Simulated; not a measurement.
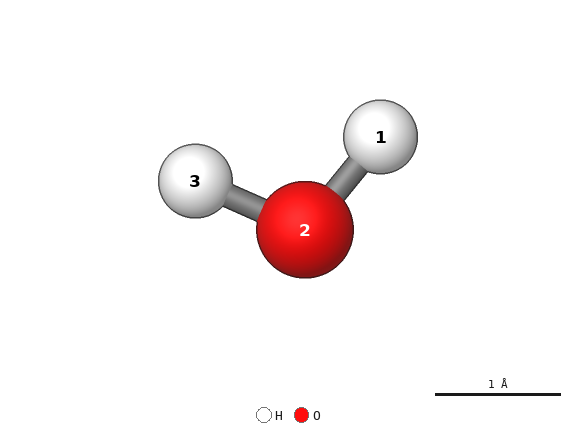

Atoms carry their numbers in the input. Computed geometry: PBE0-D4/def2-TZVP optimisation.

What are the angles H1–O2–H3?

```
   angle  degrees
H1–O2–H3    105.1
```

Cost: the PBE0-D4/def2-TZVP relaxation behind this (3 atoms in its input) took 0.65 s of wall time on 4 threads of Arm Neoverse V1. The host was shared, and the program was a development build.
